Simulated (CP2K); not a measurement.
# Inner-shell spectrum of phenolate, part 2 of 2

Where do the core excitations of phenolate lie (O K edge), and which settings decide that?

CP2K 2026.2; core excitations of phenolate by linear-response TDDFT with core-valence separation.

So far. Step 4 (GW2X correction, O K edge): Against PBEh(45%) in aug-cc-pVDZ, the leading line moves by +4.03 eV, to 531.64 eV. Step 5 (Another functional, O K edge): Against PBEh(45%) in aug-cc-pVDZ, the leading line moves by -8.41 eV, to 519.20 eV; the strength of O1's goes from 0.0253 to 0.0181. The next line of O1 over the strength cut lies 2.10 eV higher, against 2.98.

### 6. Another basis, O K edge

Level of this step: core excitations by linear-response TDDFT with core-valence separation, all-electron GAPW, PBEh(45%) (CP2K).

Changed: basis from aug-cc-pVDZ to pc-1.

Input file run.inp:

```
&GLOBAL
  PROJECT mol
  RUN_TYPE ENERGY
  PRINT_LEVEL LOW
  PREFERRED_DIAG_LIBRARY SCALAPACK
&END GLOBAL
&FORCE_EVAL
  &DFT
    BASIS_SET_FILE_NAME EMSL_BASIS_SETS
    POTENTIAL_FILE_NAME POTENTIAL
    AUTO_BASIS RI_XAS MEDIUM
    CHARGE -1
    &MGRID
      CUTOFF 300
      REL_CUTOFF 50
      NGRIDS 5
    &END MGRID
    &QS
      METHOD GAPW
    &END QS
    &POISSON
      PERIODIC NONE
      PSOLVER WAVELET
    &END POISSON
    &SCF
      SCF_GUESS ATOMIC
      EPS_SCF 1.0E-07
      MAX_SCF 60
    &END SCF
    &XC
      &XC_FUNCTIONAL
        &HYB_GGA_XC_PBEH
          _BETA 0.45
        &END HYB_GGA_XC_PBEH
      &END XC_FUNCTIONAL
      &HF
        FRACTION 0.45
        &MEMORY
          MAX_MEMORY 6000
        &END MEMORY
      &END HF
    &END XC
    &XAS_TDP
      &DONOR_STATES
        DEFINE_EXCITED BY_INDEX
        ATOM_LIST 1
        STATE_TYPES 1s
        N_SEARCH 7
        LOCALIZE
      &END DONOR_STATES
      TAMM_DANCOFF T
      N_EXCITED 30
      GRID O 150 200
      &KERNEL
        RI_REGION 3
        &XC_FUNCTIONAL
          &HYB_GGA_XC_PBEH
            _BETA 0.45
          &END HYB_GGA_XC_PBEH
        &END XC_FUNCTIONAL
        &EXACT_EXCHANGE
          FRACTION 0.45
        &END EXACT_EXCHANGE
      &END KERNEL
    &END XAS_TDP
    &LOCALIZE
    &END LOCALIZE
  &END DFT
  &SUBSYS
    &CELL
      ABC 13 13 13
      PERIODIC NONE
    &END CELL
    &TOPOLOGY
      &CENTER_COORDINATES
      &END CENTER_COORDINATES
    &END TOPOLOGY
    &COORD
      O     2.567462    0.939021    0.213675
      C     1.368360    0.496904    0.113582
      C     0.309197    1.237205   -0.545512
      C    -0.993171    0.755939   -0.646328
      C    -1.361260   -0.493522   -0.111453
      C    -0.363344   -1.248010    0.534650
      C     0.945734   -0.785100    0.647007
      H     0.577022    2.209820   -0.967109
      H    -1.748794    1.364803   -1.155671
      H    -2.385005   -0.863177   -0.192556
      H    -0.621648   -2.225529    0.957855
      H     1.705447   -1.388354    1.151859
    &END COORD
    &KIND O
      BASIS_SET pc-1
      POTENTIAL ALL
    &END KIND
    &KIND C
      BASIS_SET pc-1
      POTENTIAL ALL
    &END KIND
    &KIND H
      BASIS_SET pc-1
      POTENTIAL ALL
    &END KIND
  &END SUBSYS
&END FORCE_EVAL
```

Run with:

```bash
> OMP_NUM_THREADS=2 cp2k.psmp -i run.inp -o run.out
```

Numbers of over 12 decimals in the logs are rounded to 6 here.

Output:

```text
 [... SCF ...]
 Total energy:                                              -306.498410
 [...]
  # Start of calculations for donor state of type 1s for atom   1 of kind O
    The following localized MO(s) have been associated with the donor state(s)
    based on the overlap with the components of a minimal STO basis:
                                             Spin   MO index     overlap(sum)
                                                1          1          0.99846
    The next best overlap for spin 1 is 0.00000 for MO with index    1
    Mulliken population analysis retricted to the associated MO(s) yields:
                                                  Spin  MO index     charge
                                                     1         1      0.999
    Calculations done:
    First singlet XAS excitation energy (eV):                526.746122
  !===========================================================================!
  !     End of TDDFPT driven X-rays absorption spectroscopy calculations      !
  !===========================================================================!
 ENERGY| Total FORCE_EVAL ( QS ) energy [hartree]           -306.498410
```

Wall time 35 s (2 threads of Arm Neoverse V1, shared host); peak memory 1.2 GiB.

Against PBEh(45%) in aug-cc-pVDZ, the leading line moves by -0.86 eV, to 526.75 eV; the strength of O1's goes from 0.0253 to 0.0276. The next line of O1 over the strength cut lies 2.77 eV higher, against 2.98.

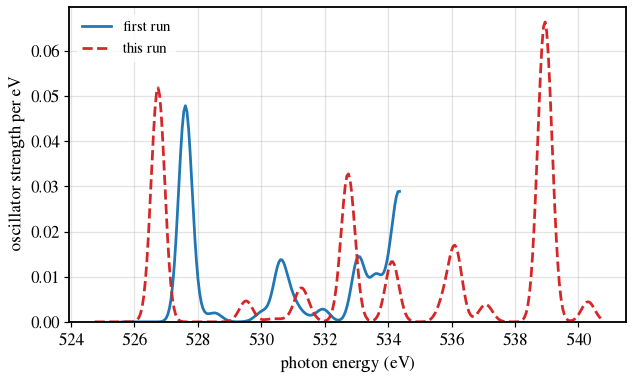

This run beside the first.

### 7. Another input, O K edge

In this try the input is made faulty on purpose, to show what that does.

Input file run.inp:

```
&GLOBAL
  PROJECT mol
  RUN_TYPE ENERGY
  PRINT_LEVEL LOW
  PREFERRED_DIAG_LIBRARY SCALAPACK
&END GLOBAL
&FORCE_EVAL
  &DFT
    BASIS_SET_FILE_NAME EMSL_BASIS_SETS
    POTENTIAL_FILE_NAME POTENTIAL
    AUTO_BASIS RI_XAS MEDIUM
    CHARGE -1
    &MGRID
      CUTOFF 300
      REL_CUTOFF 50
      NGRIDS 5
    &END MGRID
    &QS
      METHOD GAPW
    &END QS
    &POISSON
      PERIODIC NONE
      PSOLVER WAVELET
    &END POISSON
    &SCF
      SCF_GUESS RESTART
      EPS_SCF 1.0E-07
      MAX_SCF 60
    &END SCF
    &XC
      &XC_FUNCTIONAL
        &HYB_GGA_XC_PBEH
          _BETA 0.45
        &END HYB_GGA_XC_PBEH
      &END XC_FUNCTIONAL
      &HF
        FRACTION 0.45
        &MEMORY
          MAX_MEMORY 6000
        &END MEMORY
      &END HF
    &END XC
    &XAS_TDP
      &DONOR_STATES
        DEFINE_EXCITED BY_INDEX
        ATOM_LIST 1
        STATE_TYPES 1s
        N_SEARCH 7
        LOCALIZE
      &END DONOR_STATES
      TAMM_DANCOFF T
      N_EXCITED 30
      GRID O 10 15
      &KERNEL
        RI_REGION 3
        &XC_FUNCTIONAL
          &HYB_GGA_XC_PBEH
            _BETA 0.45
          &END HYB_GGA_XC_PBEH
        &END XC_FUNCTIONAL
        &EXACT_EXCHANGE
          FRACTION 0.45
        &END EXACT_EXCHANGE
      &END KERNEL
    &END XAS_TDP
    &LOCALIZE
    &END LOCALIZE
  &END DFT
  &SUBSYS
    &CELL
      ABC 13 13 13
      PERIODIC NONE
    &END CELL
    &TOPOLOGY
      &CENTER_COORDINATES
      &END CENTER_COORDINATES
    &END TOPOLOGY
    &COORD
      O     2.567462    0.939021    0.213675
      C     1.368360    0.496904    0.113582
      C     0.309197    1.237205   -0.545512
      C    -0.993171    0.755939   -0.646328
      C    -1.361260   -0.493522   -0.111453
      C    -0.363344   -1.248010    0.534650
      C     0.945734   -0.785100    0.647007
      H     0.577022    2.209820   -0.967109
      H    -1.748794    1.364803   -1.155671
      H    -2.385005   -0.863177   -0.192556
      H    -0.621648   -2.225529    0.957855
      H     1.705447   -1.388354    1.151859
    &END COORD
    &KIND O
      BASIS_SET aug-cc-pVDZ
      POTENTIAL ALL
    &END KIND
    &KIND C
      BASIS_SET aug-cc-pVDZ
      POTENTIAL ALL
    &END KIND
    &KIND H
      BASIS_SET aug-cc-pVDZ
      POTENTIAL ALL
    &END KIND
  &END SUBSYS
&END FORCE_EVAL
```

Output:

```text
 [... SCF ...]
 Total energy:                                              -306.606361
 [...]
  # Start of calculations for donor state of type 1s for atom   1 of kind O
    The following localized MO(s) have been associated with the donor state(s)
    based on the overlap with the components of a minimal STO basis:
                                             Spin   MO index     overlap(sum)
                                                1          1          0.99559
    The next best overlap for spin 1 is 0.00000 for MO with index    1
    Mulliken population analysis retricted to the associated MO(s) yields:
                                                  Spin  MO index     charge
                                                     1         1      0.996
    Calculations done:
    First singlet XAS excitation energy (eV):                527.604220
  !===========================================================================!
  !     End of TDDFPT driven X-rays absorption spectroscopy calculations      !
  !===========================================================================!
 ENERGY| Total FORCE_EVAL ( QS ) energy [hartree]           -306.606361
```

The job ended after 22 s (2 threads; peak memory 1.9 GiB).

The input has a fault: the atomic grid of the kernel is far too coarse. Against PBEh(45%) in aug-cc-pVDZ, the leading line moves by -0.01 eV, to 527.60 eV.

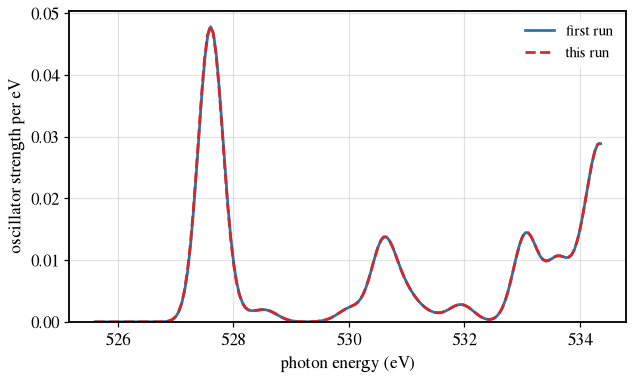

This run beside the first.

### 8. The O K edge level by level

```csv
level,exact exchange (%),O1 (eV)
PBE0,25,519.20
PBEh(45%),45,527.61
PBEh(45%) + GW2X,45,531.64
```

Leading lines.

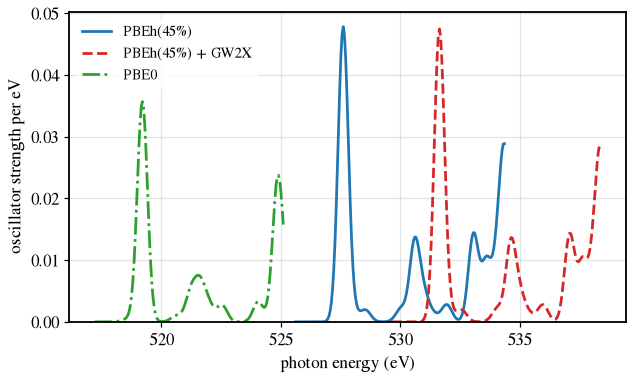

The spectrum at each level.

### 9. Summary of results

* O 1s ionisation energy, PBEh(45%) + GW2X: O1 529.97 eV
* O K edge, leading lines, PBEh(45%) + GW2X: O1 531.64 eV

At the O K edge the leading line of O1 moves from 519.2 eV (PBE0) to 527.6 eV (PBEh(45%)); with GW2X it lies at 531.6 eV (PBEh(45%)). Lines are vertical, at one geometry, with no vibrational structure. GW2X ionisation energies and lines can be off by 1 to 2 eV either way, and a good line position may hide errors that cancel. These values hold no scalar relativity, about 0.4 eV for O 1s. Rydberg lines, and the discretised continuum above threshold, depend on the basis and the box. The ion (charge -1) is isolated, with no counter-ion or solvent. In an isolated anion many lines lie above the ionisation threshold and are held only by the finite basis.

[Banner, clock and machine lines of the logs are left out without a mark of their own.]

[Logs are printed without paths, hosts, clocks, repeated set-up lines and the standing remarks that a program may print on its own settings, such as how far it seeks lower states.]

[Hosts, paths, dates, database ids (printed as entryN), source tags and the programs' standing remarks are cut or masked in the printed files.]
